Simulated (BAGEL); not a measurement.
# C3H4F2 (SMILES C/C(F)=C/F) at HF/def2-SVP (density fitting with qzvpp-jkfit)

What is the vertical singlet–triplet gap of C3H4F2 at HF/def2-SVP (density fitting with qzvpp-jkfit)? 

Program for the calculation: BAGEL 1.2.2.

3 further runs of the same task are left out: 1 that didn't finish, 2 set aside as unsound or not needed.

## Step 1: The system as given

The species is C3H4F2 (9 atoms), meant as a singlet with charge 0. As SMILES, `C/C(F)=C/F`. Geometry: relaxed at PBE0-D4/def2-TZVP.

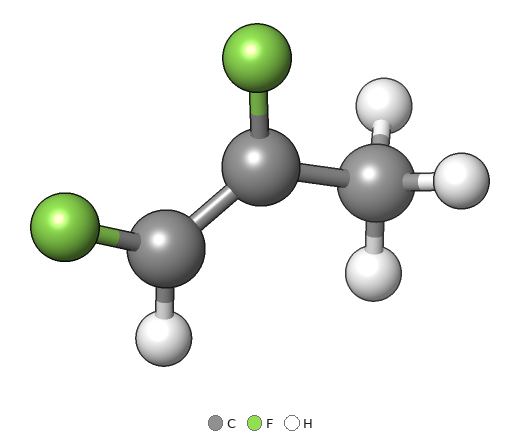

The structure, seen from a chosen angle (carbon grey, fluorine green, hydrogen white).

## Step 2: The energy at HF/def2-SVP (density fitting with qzvpp-jkfit)

Input file input.json:

```json
{ "bagel" : [

{
  "title" : "molecule",
  "basis" : "svp",
  "df_basis" : "qzvpp-jkfit",
  "angstrom" : true,
  "geometry" : [
    { "atom" : "C", "xyz" : [       0.766000,      -0.538500,       0.678800 ] },
    { "atom" : "C", "xyz" : [       0.118800,       0.302000,      -0.350000 ] },
    { "atom" : "F", "xyz" : [       0.973700,       0.962100,      -1.142100 ] },
    { "atom" : "C", "xyz" : [      -1.184900,       0.440400,      -0.533100 ] },
    { "atom" : "F", "xyz" : [      -1.690600,       1.221500,      -1.488200 ] },
    { "atom" : "H", "xyz" : [       1.405700,      -1.291600,       0.210700 ] },
    { "atom" : "H", "xyz" : [       1.392600,       0.072900,       1.333800 ] },
    { "atom" : "H", "xyz" : [       0.016700,      -1.045800,       1.286400 ] },
    { "atom" : "H", "xyz" : [      -1.924000,      -0.065400,       0.072700 ] }
  ]
},

{
  "title" : "hf"
},

{
  "title" : "print",
  "file" : "orbitals.molden",
  "orbitals" : true
}

]}
```

Launch:

```bash
$ BAGEL_NUM_THREADS=1 BAGEL input.json > input.out
```

The log of the run:

```text
* using 1 threads per process

  ===============================================================
  ===============================================================

  *** Geometry ***

  { "atom" : "C", "xyz" : [      1.447530,     -1.017618,      1.282746 ] },
  { "atom" : "C", "xyz" : [      0.224499,      0.570697,     -0.661404 ] },
  { "atom" : "F", "xyz" : [      1.840026,      1.818106,     -2.158256 ] },
  { "atom" : "C", "xyz" : [     -2.239136,      0.832235,     -1.007413 ] },
  { "atom" : "F", "xyz" : [     -3.194771,      2.308300,     -2.812290 ] },
  { "atom" : "H", "xyz" : [      2.656388,     -2.440770,      0.398165 ] },
  { "atom" : "H", "xyz" : [      2.631633,      0.137761,      2.520517 ] },
  { "atom" : "H", "xyz" : [      0.031558,     -1.976276,      2.430944 ] },
  { "atom" : "H", "xyz" : [     -3.635833,     -0.123588,      0.137383 ] },

  Number of auxiliary basis functions:      451

  Since a DF basis is specified, we compute 2- and 3-index integrals:
    o Being stored without compression. Storage requirement is 0.029 GB

  Number of basis functions:       90
  Number of electrons      :       40

    * METHOD: MOLECULE                             0.21

  *** RHF ***

  === Nuclear Repulsion ===
   173.5634553076

      * DIIS with orbital gradients will be used.

  === RHF iteration (svp) ===
      0       -314.34774498          0.01570620           0.05
      1       -314.47946523          0.00876339           0.05
      2       -314.52063890          0.00175542           0.05
      3       -314.52273059          0.00041265           0.06
      4       -314.52284635          0.00009061           0.05
      5       -314.52285454          0.00003037           0.06
      6       -314.52285539          0.00001271           0.05
      7       -314.52285554          0.00000323           0.05
      8       -314.52285555          0.00000153           0.06
      9       -314.52285555          0.00000051           0.06
     10       -314.52285555          0.00000018           0.06
     11       -314.52285555          0.00000007           0.05
     12       -314.52285555          0.00000002           0.06
     13       -314.52285555          0.00000001           0.05
     14       -314.52285555          0.00000000           0.06
    * SCF iteration converged.

    * Permanent dipole moment:
           (    0.011401,     0.818322,    -0.994138) a.u.

    * METHOD: HF                                   0.98

    * METHOD: PRINT                                0.01

  ===============================================================
```

Wall time 1.4 s (1 thread of Intel Xeon 6975P-C (Granite Rapids), shared host); peak memory 0.12 GiB.

## Step 3: The triplet

Input file input.json:

```json
{ "bagel": [

{
  "title": "molecule",
  "basis": "svp",
  "df_basis": "qzvpp-jkfit",
  "angstrom": true,
  "geometry": [
    { "atom": "C", "xyz": [       0.766000,      -0.538500,       0.678800 ] },
    { "atom": "C", "xyz": [       0.118800,       0.302000,      -0.350000 ] },
    { "atom": "F", "xyz": [       0.973700,       0.962100,      -1.142100 ] },
    { "atom": "C", "xyz": [      -1.184900,       0.440400,      -0.533100 ] },
    { "atom": "F", "xyz": [      -1.690600,       1.221500,      -1.488200 ] },
    { "atom": "H", "xyz": [       1.405700,      -1.291600,       0.210700 ] },
    { "atom": "H", "xyz": [       1.392600,       0.072900,       1.333800 ] },
    { "atom": "H", "xyz": [       0.016700,      -1.045800,       1.286400 ] },
    { "atom": "H", "xyz": [      -1.924000,      -0.065400,       0.072700 ] }
  ]
},

{ "title": "uhf", "nopen": 2 },

{ "title": "print", "file": "orbitals.molden", "orbitals": true }

]}
```

Launch:

```bash
$ BAGEL_NUM_THREADS=1 BAGEL input.json > input.out
```

The log of the run:

```text
* using 1 threads per process

  ===============================================================
  ===============================================================

  *** Geometry ***

  { "atom" : "C", "xyz" : [      1.447530,     -1.017618,      1.282746 ] },
  { "atom" : "C", "xyz" : [      0.224499,      0.570697,     -0.661404 ] },
  { "atom" : "F", "xyz" : [      1.840026,      1.818106,     -2.158256 ] },
  { "atom" : "C", "xyz" : [     -2.239136,      0.832235,     -1.007413 ] },
  { "atom" : "F", "xyz" : [     -3.194771,      2.308300,     -2.812290 ] },
  { "atom" : "H", "xyz" : [      2.656388,     -2.440770,      0.398165 ] },
  { "atom" : "H", "xyz" : [      2.631633,      0.137761,      2.520517 ] },
  { "atom" : "H", "xyz" : [      0.031558,     -1.976276,      2.430944 ] },
  { "atom" : "H", "xyz" : [     -3.635833,     -0.123588,      0.137383 ] },

  Number of auxiliary basis functions:      451

  Since a DF basis is specified, we compute 2- and 3-index integrals:
    o Being stored without compression. Storage requirement is 0.029 GB

  Number of basis functions:       90
  Number of electrons      :       40

    * METHOD: MOLECULE                             0.21

  *** Open-shell HF ***

  === Nuclear Repulsion ===
   173.5634553076

      * DIIS with orbital gradients will be used.

  === UHF iteration (svp) ===
      0       -314.19379807          0.03063792           0.11
      1       -314.33532684          0.01767562           0.11
      2       -314.36664190          0.01066888           0.11
      3       -314.38364616          0.00126261           0.11
      4       -314.38453230          0.00039555           0.11
      5       -314.38466455          0.00013166           0.10
      6       -314.38471084          0.00003329           0.12
      7       -314.38471740          0.00001315           0.12
      8       -314.38471870          0.00000676           0.12
      9       -314.38471930          0.00000202           0.12
     10       -314.38471935          0.00000091           0.12
     11       -314.38471937          0.00000045           0.12
     12       -314.38471937          0.00000024           0.12
     13       -314.38471937          0.00000012           0.11
     14       -314.38471937          0.00000005           0.12
     15       -314.38471937          0.00000003           0.12
     16       -314.38471937          0.00000001           0.12
     17       -314.38471937          0.00000000           0.12
    * SCF iteration converged.

    * S^2 (UHF) is 2.0229

    * Permanent dipole moment:
           (    0.100141,     0.746234,    -0.905471) a.u.

    * METHOD: UHF                                  2.21

    * METHOD: PRINT                                0.01

  ===============================================================
```

Wall time 2.6 s (1 thread of Intel Xeon 6975P-C (Granite Rapids), shared host); peak memory 0.12 GiB.

## Step 4: Outcome

Level: HF/def2-SVP (density fitting with qzvpp-jkfit).

```
                                        quantity          value
                           singlet: total energy  -314.52286 Eh
                          singlet: dipole moment         3.27 D
                            singlet: HOMO energy      -10.09 eV
                            singlet: LUMO energy        4.70 eV
                          singlet: HOMO–LUMO gap       14.79 eV
                           triplet: total energy  -314.38472 Eh
                          triplet: dipole moment         2.99 D
                                   triplet: ⟨S²⟩          2.023
vertical energy of the triplet above the singlet       3.759 eV
```

At this shape the triplet lies 3.76 eV (87 kcal/mol) above the singlet.
